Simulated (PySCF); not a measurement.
## Single-point calculation, with input and output: CHF3

- system: CHF3, SMILES FC(F)F
- method: BHLYP/def2-SVPD, RKS (PySCF 2.14.0)

The geometry comes from this level: GFN2-xTB.

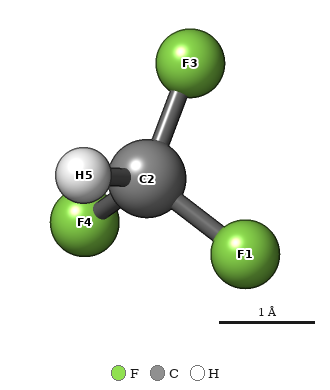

Figure 1. The structure as given in the input (ball-and-stick view, seen at a tilt; atoms are numbered from 1 in the order of the input).

**Input (run.py)**
```python
from pyscf import gto, dft

mol = gto.Mole()
mol.atom = 'geometry.xyz'
mol.max_memory = 1860
mol.verbose = 3
mol.spin = 0
mol.basis = 'def2-svpd'
mol.build()

mf = dft.RKS(mol, xc='bhandhlyp')
mf.conv_tol = 1e-10
mf.grids.level = 5
mf.kernel()
if not mf.converged:
    mf = mf.newton().run(mf.mo_coeff, mf.mo_occ)

e_tot = mf.e_tot
print('E(%s) = %.9f' % ('BHLYP', e_tot))
```

**File geometry.xyz**
```
5

F     -0.667670    -0.332390     1.075060
C      0.018950     0.054610     0.006800
F      1.042420    -0.774930    -0.157420
F     -0.771270    -0.038770    -1.056390
H      0.377570     1.091490     0.131950
```

Command:
```bash
OMP_NUM_THREADS=1 python run.py
```

**Log**
```
converged SCF energy = -337.868097288016
E(BHLYP) = -337.868097288
```

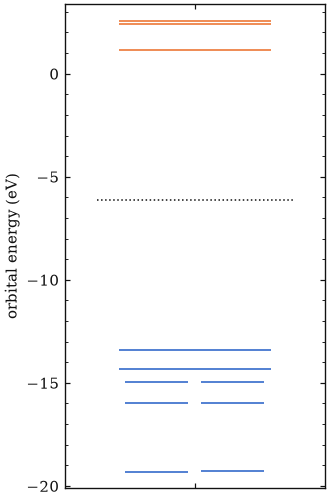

Figure 2. Orbital energies near the frontier; the dotted line parts filled from empty levels, and levels within 0.02 eV of each other stand side by side. Highest filled −13.41 eV, lowest empty 1.15 eV, 14.56 eV apart.

**Results in brief**

| quantity | value |
| --- | --- |
| outcome | converged |
| total energy | −337.868097 hartree |
| basis functions | 97 |
| HOMO | −13.41 eV |
| LUMO | 1.15 eV |
| dipole moment | 1.73 D |
| hardware | 1 thread of Intel Xeon @ 2.70GHz, 189 GiB of memory available, shared host |
| wall time | 25 s |
| peak memory | 0.48 GiB |
